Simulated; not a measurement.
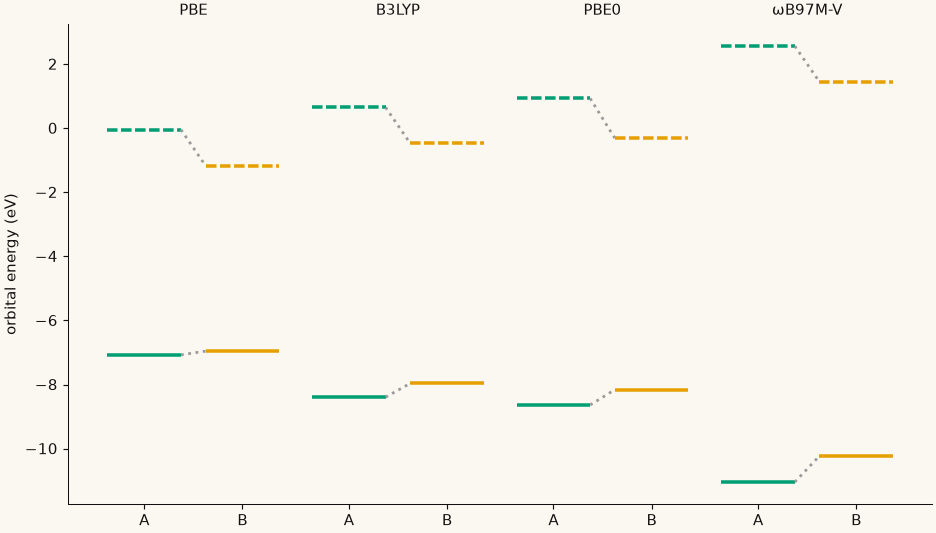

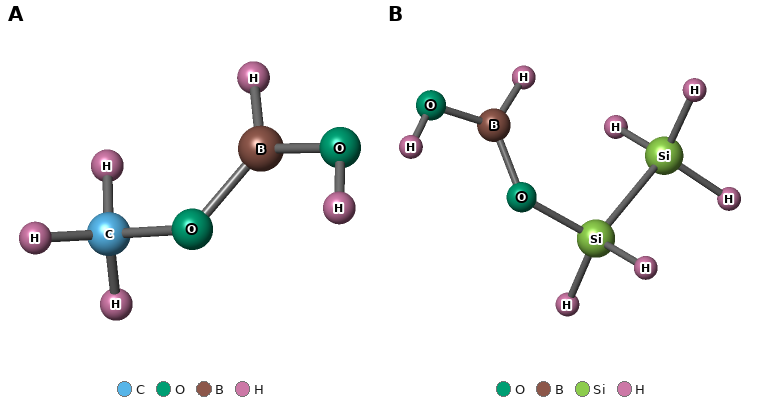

One change: A, CH₅BO₂ (SMILES COBO), becomes B, BSi₂H₇O₂ (SMILES OBO[SiH2][SiH3]). CH₃ on O is replaced by Si₂H₅. HOMO (solid) and LUMO (dashed) computed in def2-TZVPP at PBE0-D4/def2-TZVP geometries, both minima by their frequencies, gas phase. Empty levels above zero depend strongly on the basis.

**What does the change do to HOMO and LUMO?**

PBE: the HOMO rises by 0.11 eV, the LUMO falls by 1.13 eV, and the separation goes from 7.03 to 5.79 eV. B3LYP: the HOMO rises by 0.43 eV, the LUMO falls by 1.12 eV, and the separation goes from 9.04 to 7.50 eV. PBE0: the HOMO rises by 0.48 eV, the LUMO falls by 1.24 eV, and the separation goes from 9.57 to 7.85 eV. ωB97M-V: the HOMO rises by 0.81 eV, the LUMO falls by 1.11 eV, and the separation goes from 13.60 to 11.68 eV.

**Do the functionals agree on the effect?**

They agree on the direction for both levels; the HOMO shift lies between 0.11 and 0.81 eV and the LUMO shift between −1.24 and −1.11 eV, while the separations themselves differ by up to 6.6 eV between functionals.

Caveats: one conformer of each flexible molecule.
